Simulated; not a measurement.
# Moving the knobs of a GW run on InTe (GaSe-type monolayer)

A base run on InTe (GaSe-type monolayer), then changed inputs.

Main program and level: unnamed code; G0W0 on PBE, plane waves, PAW; PAW set soft_1.

## Step 1: Starting point

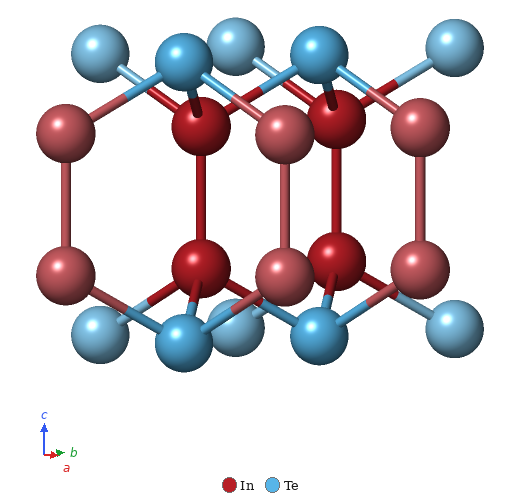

The cell as given, from the side, with the c axis up (indium red, tellurium blue). 1×2×1 cells are drawn. Some periodic images of atoms are drawn too.

The cell holds 4 atoms: 2 In and 2 Te. Its edges and angles: a = 4.388 Å, b = 4.388 Å, c = 34.400 Å, α = 90.0°, β = 90.0°, γ = 120.0°. Vacuum lies along c.

The structure was relaxed with PBE. The runs that relaxed it are not among those shown. Spin-orbit coupling is left out unless a step names it. The Coulomb interaction is cut off across the vacuum.

## Step 2: The base run: 6×6×1 mesh, 698 empty bands, screening to 66 eV, PAW set soft_1 files

Now the one-shot GW correction: screening in the RPA, then the self-energy of the levels asked for. This step takes PAW set soft_1 files.

Contents of input.yaml:

```yaml
crystal:
  lattice:
    - [4.387624837, 0.0, 0.0]
    - [-2.1938124185, 3.7997945711, 0.0]
    - [0.0, 0.0, 34.4]
  atoms:
    - { symbol: In, position: [0.3333333333, 0.6666666667, 0.541019175] }
    - { symbol: In, position: [0.3333333333, 0.6666666667, 0.458980825] }
    - { symbol: Te, position: [0.6666666667, 0.3333333333, 0.5811509053] }
    - { symbol: Te, position: [0.6666666667, 0.3333333333, 0.4188490947] }
  periodic: [true, true, false]
kpoints:
  mp_grid: { grid: [6, 6, 1] }
hamiltonian:
  xc: pbe
  pseudopotentials: { kind: paw, paw: { folder: soft_1 } }
scf:
  occupations: { method: fixed }
gw:
  n_empty_bands: 698
  ecut_chi: 66.0
  qp_bands: [v2, c2]
  qp_kpoints: band_edges
  screening: { model: contour_deformation }
```

The run is started by

```
$ dft run input.yaml --threads 3 --pin off --max-ram 92160MiB --backend cuda --events-out ev --progress --plain --runs-dir out --devices 1 --max-vram 13GiB
```

Numbers of over 12 decimals in the logs are rounded to 6 here.

What it wrote:

```text
GPUs: using 1 of 1 available (devices: 1).
Engine: dft, x86_64-unknown-linux-gnu
Pseudopotentials: kind: paw
Pseudopotential: In, paw, valence charge 13, recommended cutoff 420 eV (normal), soft_1/In.paw
Pseudopotential: Te, paw, valence charge 16, recommended cutoff 420 eV (normal), soft_1/Te.paw
Functional definition: PBE
  parameter kappa = 0.804
  parameter beta = 0.066725
  exchange = pbe_x(kappa = kappa, mu = beta*pi^2/3)
  correlation = pbe_c(beta = beta)
device memory: the entry about to start is reckoned to put 4.4 GiB on a device that reports 35.3 GiB free (of which the cap on the GPU budget leaves the run 13.0 GiB)
GPU FFT provider: cuFFT
GPU libraries: cuBLAS 13.8.2, cuFFT 12.4.0, cuSOLVER 12.3.4
Crystal: 4 atoms, lattice volume = 573.519 Å³
Basis set: ecut = 420 eV, 11293 PW (Γ)
Bands: 35, of which v1, the nominal top of the filled ones, is band 29 counted from 1 (28 counted from 0)
Symmetry: 12 space group operations
Space group: P-6m2 (ITA 187), of the structure as read, at distance tolerance 8.3e-5 Å
k-points: 7 of 36 (time reversal used)
Non-local potential: In, projectors of the file, l = 0: 2, l = 1: 2, l = 2: 2, l = 3: 1
Non-local potential: Te, projectors of the file, l = 0: 2, l = 1: 2, l = 2: 2, l = 3: 1
PAW form: soft (Blöchl's): semilocal exchange-correlation on the pseudo side does not see the compensation charge
PAW one-centre angular grid: In, 590 points (default); XC on 64 Gauss nodes
PAW one-centre angular grid: Te, 590 points (default); XC on 64 Gauss nodes
Initial density: superposition of atomic densities (neutral atoms: chi_scale 0, normalization atom)
Initial wavefunctions: pseudopotential atomic-orbital guess
GPU buffer pool allocated for 216000 grid points (all kernels)
GPU transforms: local potential and band sums: pruned to the plane-wave sphere, on 30×30×240
Functional: x = pbe(κ = 0.804, μ = 0.219515), c = pbe(β = 0.066725)
iter 1 solved again at ethr=1.62e-3 eV; its pass at ethr=3.10e-3 eV (dr2=9.38e-1 eV) is discarded
SCF iter   1: F=—  HF=-25157.464381 eV  |F-HF|=—  |Δ(HF+E_count)|=         —  Δρ=1.03e-2  dr2=9.38e-1  ethr=1.62e-3  ⟨swp⟩=1.4  Hψ=1323  notcnv=0  defer=26
preconditioner: auto → Resta (q_TF=auto, 1.862 Å⁻¹)  ε∞=1.6  [insulator: Δε(μ)=1.387 eV  Ē_g=12.830 eV  n_scr=74 (ndim 8)  ℏωp=9.6 eV  f_vac=0.718  ε∞_Penn≈1.6  vacuum switching on, ρ_ref=1.2e-2 e/Å³]
SCF iter   2: F=—  HF=-25157.314182 eV  |F-HF|=—  |Δ(HF+E_count)|=   1.50e-1  Δρ=5.65e-3  dr2=2.94e-1  ethr=1.62e-3  ⟨swp⟩=4.0  Hψ=434  notcnv=0  defer=28
SCF iter   3: F=—  HF=-25157.318515 eV  |F-HF|=—  |Δ(HF+E_count)|=   4.33e-3  Δρ=3.07e-3  dr2=2.12e-1  ethr=5.07e-4  ⟨swp⟩=4.0  Hψ=493  notcnv=0  defer=28
[...]
[... further progress lines ...]
SCF converged after 9 iterations
Free energy (F): -25157.290211 eV
Harris-Foulkes:  -25157.290211 eV  (|F-HF|=3.07e-8)
Internal energy: -25157.290211 eV  (E = F + TS)
E sigma→0 (E₀):  -25157.290211 eV
Fermi energy:    -5.433473 eV
--- Per-component energies (eV) ---
  E_band       = -1385.544811
  E_kinetic    = 778.202106
  E_local      = -114339.014793  (includes V_loc(G=0)·N_el)
  E_nonlocal   = 786.182944
  E_hartree    = 56558.370277
  E_xc         = -528.672975
  E_vxc        = -379.594015  (∫ρ·V_xc dr)
  E_paw        = -17761.913242  (= ΣΔE_a)
  E_vpaw       = -1348.064459  (= ΣTr[D̂ρ^β])
  E_aug_tail   = 0.000497  (compensation charges beyond the density's cutoff)
  E_ewald      = 49349.554976
  E_smearing   = -0.000000  (= −TS)
  E_closure    = -0.000000  (closes the sum)
  Σ components = -25157.290211   (vs F -25157.290211, Δ=0.00e0)
--- Band table (eV; the first three rows and the last of 7) ---
  k-point 0: bands = [... 25 lower, -5.8435, -5.7344, -5.7344, -5.4569, -4.0774, -3.1981, -1.6680 (-1.6680°), -1.6680 (-1.6680°), ... 2 higher]
  k-point 1: bands = [... 25 lower, -6.7290, -6.1619, -6.0151, -5.4335, -3.2797, -2.7545, -1.7343, -1.3533 (-1.3533°), ... 2 higher]
  k-point 2: bands = [... 25 lower, -6.9598, -6.6647, -6.4717, -5.9038, -3.5348, -3.2812, -1.4541, -1.3723, ... 2 higher]
  k-point 6: bands = [... 25 lower, -7.9625, -7.0148, -6.7006, -6.5220, -3.1261, -3.0667, -1.5542, -0.9350, ... 2 higher]
  ° read free of the cell's end (the report's vacuum.weakly_bound_levels)
--- G₀W₀: contour deformation, 6 samples at zero and on the imaginary axis and 2 off it, 36 q-points, 698 empty bands' worth ---
  eigenvalues of the whole cell's RPA ε∞ on this k-mesh (on a slab, of 1 + 4πα/V) = 1.2213, 3.2852, 3.2852; static W/v taken at q = 0 is 0.491679
  bands read: the sum over 727 bands ends inside a degenerate multiplet in 1 slot, whose members it reads at an even weight; the widest, k=0: bands 727 to 728 (counted from 1) at 1/2 each
  gw.qp_kpoints: band_edges: 7 of 7 stored k-points solved, in 1 pass; an edge of the gap read off the rows below is read off those points alone
    ik  band        ε_KS         Σx   Σc(E_QP)       V_xc       Z   E_QP_lin       E_QP  E_QP is
     0    28     -5.7344   -16.0322     1.2159   -14.3066  0.7303    -6.2528    -6.2441  root
     0    29     -5.4569   -13.9961     0.9777   -12.4408  0.7344    -6.0457    -6.0345  root
     0    30     -4.0774    -9.7468    -2.7924   -12.9852  0.7592    -3.6265    -3.6314  root
     0    31     -3.1981    -8.1379    -3.3241   -11.9053  0.7616    -2.7471    -2.7549  root
     1    28     -6.0151   -15.8199     1.3084   -13.9766  0.7267    -6.5602    -6.5499  root
     1    29     -5.4335   -14.3035     0.9981   -12.7269  0.7351    -6.0230    -6.0120  root
     1    30     -3.2797   -10.2823    -3.0461   -13.8503  0.7471    -2.7497    -2.7579  root
     1    31     -2.7545    -7.1725    -3.3779   -10.9306  0.7558    -2.3693    -2.3744  root
[...]
6    28     -6.7006   -13.9420     1.2727   -12.0312  0.7265    -7.3550    -7.3386  root
     6    29     -6.5220   -15.1518     1.7628   -12.7840  0.7014    -7.1453    -7.1269  root
     6    30     -3.1261    -9.7590    -3.2447   -13.5295  0.7454    -2.5916    -2.6004  root
     6    31     -3.0667    -6.1339    -3.0746    -9.4207  0.7586    -2.8533    -2.8546  root
```

Run time: 50 s. Hardware: 1 × NVIDIA H100 80GB HBM3 (shared by 6 runs) with 3 threads of AMD EPYC 7R13 (Zen 3), shared host; peak memory 2.8 GiB.

This step gave:

```
bands summed                                 : 727
plane waves in the screening matrix          : 651
q-points in the mesh                         : 36
G0W0 gap on the mesh                         : 2.381 eV
k of the valence top                         : 0, 0.1667, 0
k of the conduction bottom                   : 0, 0, 0
starting gap on the mesh                     : 1.356 eV
Z at the valence top                         : 0.7351
Z at the conduction bottom                   : 0.7592
least direct G0W0 gap on the computed points : 2.403 eV
```

The gap on the mesh goes from 1.36 eV to 2.38 eV, a correction of +1.02 eV. Between the two edge states, bare exchange in place of the xc potential would open the gap by 4.81 eV, and correlation takes back 3.79 eV.

## Step 3: Variant: frequency model

Edit input.yaml of step 2 so:

```diff
@@ -23,2 +23,2 @@
   qp_kpoints: band_edges
-  screening: { model: contour_deformation }
+  screening: { model: godby_needs }
```

What it wrote:

```text
GPUs: using 1 of 1 available (devices: 1).
[...]
GPU FFT provider: cuFFT
GPU libraries: cuBLAS 13.8.2, cuFFT 12.4.0, cuSOLVER 12.3.4
Crystal: 4 atoms, lattice volume = 573.519 Å³
Basis set: ecut = 420 eV, 11293 PW (Γ)
Bands: 35, of which v1, the nominal top of the filled ones, is band 29 counted from 1 (28 counted from 0)
[... 1 set-up line as in the run before ...]
[...]
k-points: 7 of 36 (time reversal used)
[...]
GPU buffer pool allocated for 216000 grid points (all kernels)
[...]
SCF iter   9: F=-25157.290211 eV  HF=-25157.290211 eV  |F-HF|=3.07e-8  |Δ(HF+E_count)|=   1.35e-9  Δρ=3.52e-6  dr2=6.45e-8  ethr=1.72e-10  ⟨swp⟩=21.4  Hψ=1756  notcnv=0
SCF 1 converged in 9 iterations: F = -25157.290211 eV  dr2 = 6.45e-8
[...]
NSCF: frozen V_eff on 7 k-points
[...]
G₀W₀ screening: q 1/7
[... further progress lines ...]
SCF converged after 9 iterations
Free energy (F): -25157.290211 eV
[...]
Internal energy: -25157.290211 eV  (E = F + TS)
E sigma→0 (E₀):  -25157.290211 eV
Fermi energy:    -5.433473 eV
[...]
--- Band table (eV; the first three rows and the last of 7) ---
  k-point 0: bands = [... 25 lower, -5.8435, -5.7344, -5.7344, -5.4569, -4.0774, -3.1981, -1.6680 (-1.6680°), -1.6680 (-1.6680°), ... 2 higher]
  k-point 1: bands = [... 25 lower, -6.7290, -6.1619, -6.0151, -5.4335, -3.2797, -2.7545, -1.7343, -1.3533 (-1.3533°), ... 2 higher]
  k-point 2: bands = [... 25 lower, -6.9598, -6.6647, -6.4717, -5.9038, -3.5348, -3.2812, -1.4541, -1.3723, ... 2 higher]
  k-point 6: bands = [... 25 lower, -7.9625, -7.0148, -6.7006, -6.5220, -3.1261, -3.0667, -1.5542, -0.9350, ... 2 higher]
  ° read free of the cell's end (the report's vacuum.weakly_bound_levels)
--- G₀W₀: ω_p = 24.4361 eV, 36 q-points, 698 empty bands' worth ---
[...]
GN-PPA: 9471066/17638029 pairs with Re ω̃² < 0 across q-mesh
[...]
0    28     -5.7344   -16.0322     1.1802   -14.3066  0.7748    -6.2826    -6.2799  root
     0    29     -5.4569   -13.9961     0.9128   -12.4408  0.7825    -6.1029    -6.0995  root
     0    30     -4.0774    -9.7468    -2.7306   -12.9852  0.7936    -3.5677    -3.5696  root
     0    31     -3.1981    -8.1379    -3.3072   -11.9053  0.7961    -2.7360    -2.7379  root
     1    28     -6.0151   -15.8199     1.2594   -13.9766  0.7739    -6.6022    -6.5989  root
     1    29     -5.4335   -14.3035     0.9310   -12.7269  0.7819    -6.0825    -6.0790  root
     1    30     -3.2797   -10.2823    -2.9666   -13.8503  0.7869    -2.6753    -2.6783  root
     1    31     -2.7545    -7.1725    -3.3736   -10.9306  0.7954    -2.3686    -2.3700  root
[...]
6    28     -6.7006   -13.9420     1.1566   -12.0312  0.7805    -7.4598    -7.4547  root
     6    29     -6.5220   -15.1518     1.6580   -12.7840  0.7672    -7.2371    -7.2317  root
     6    30     -3.1261    -9.7590    -3.1704   -13.5295  0.7874    -2.5229    -2.5260  root
     6    31     -3.0667    -6.1339    -3.1049    -9.4207  0.7999    -2.8846    -2.8850  root
```

Run time: 51 s. Hardware: 1 × NVIDIA H100 80GB HBM3 (shared by 6 runs) with 3 threads; peak memory 4 GiB; 1.7 min of CPU time.

The G0W0 gap on the mesh is 2.509 eV.

Against the base:

```
        setting                 base       variant
frequency model  contour deformation  plasmon pole
```

```
                                    quantity  variant   base
                    starting gap on the mesh    1.356  1.356
                        G0W0 gap on the mesh    2.509  2.381
least direct G0W0 gap on the computed points    2.530  2.403
                        Z at the valence top    0.782  0.735
                  Z at the conduction bottom    0.794  0.759
```

## Step 4: Results

| Item | Value |
| --- | --- |
| base | 2.38 eV, 50 s |
| frequency model | 2.51 eV, 51 s |

Frequency model: the gap moves by +0.13 eV. All runs here use a coarse mesh and modest cutoffs; they test settings and are not final values. The mesh in the plane is coarse for a sheet; gap and any exciton binding can still move on denser ones. The many-body steps are scalar-relativistic: spin-orbit coupling is not in them.

[Paths, hosts, dates, memory and timing lines, banners, echoed tables and standing remarks are left out of the program output.]

[Logs are printed without paths, hosts, clocks, repeated set-up lines and the standing remarks that a program may print on its own settings, such as how far it seeks lower states.]

[Runs of the session that timed out or met a known fault of the program may be left out.]

[Cells called generated may have been cut or substituted from an entry of the Crystallography Open Database or the Materials Project.]

[Hosts, paths, dates, database ids (printed as entryN), source tags and the programs' standing remarks are cut or masked in the printed files.]
